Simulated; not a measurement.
```sh
dft run in.yaml --threads 4 --pin off --events-out ev --progress --plain --max-ram 9574MiB
```

```yaml
crystal:
  periodic: [false, false, false]
  atoms:
    - {symbol: Si, position_ang: [-0.866931, -0.050548, 1.443752]}
    - {symbol: N, position_ang: [-0.134923, -0.578719, -0.034583]}
    - {symbol: C, position_ang: [-0.638804, -0.104148, -1.316245]}
    - {symbol: H, position_ang: [-0.724174, 1.427474, 1.512027]}
    - {symbol: H, position_ang: [-0.140788, -0.707830, 2.557978]}
    - {symbol: H, position_ang: [-2.321205, -0.367873, 1.556139]}
    - {symbol: H, position_ang: [1.708123, 0.114434, -0.152913]}
    - {symbol: O, position_ang: [2.614572, 0.384833, -0.380967]}
    - {symbol: H, position_ang: [0.125272, -1.554988, -0.065233]}
    - {symbol: H, position_ang: [-0.815955, 0.972790, -1.258026]}
    - {symbol: H, position_ang: [-1.578869, -0.580637, -1.618957]}
    - {symbol: H, position_ang: [0.103764, -0.266872, -2.100387]}
    - {symbol: H, position_ang: [2.669919, 1.311983, -0.142687]}
basis:
  gaussian: {orbitals: STO-3G}
hamiltonian: {xc: hf}
```

What structure does this define?

Formula CH₉NOSi. Judged by distances it falls into 2 fragments: CH7NSi, H2O. The point group is C1. Coordination, clear cases only: 1 Si tetrahedral; 1 C tetrahedral; 1 O bent.

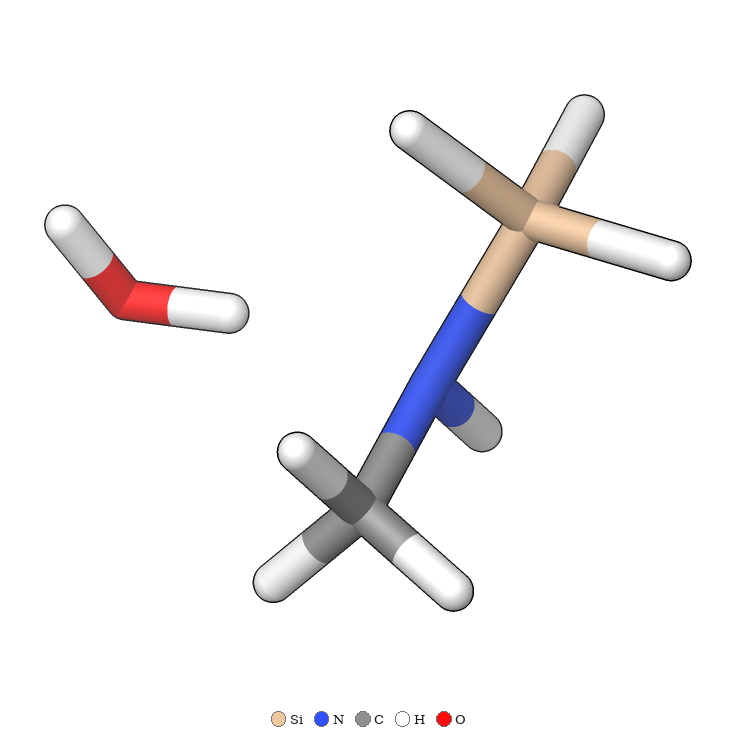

Cost: the calculation behind this (13 atoms in its input) took 0.41 s of wall time on 4 threads of Intel Xeon at 2.5 GHz. The host was shared with other jobs. The program was a development build.
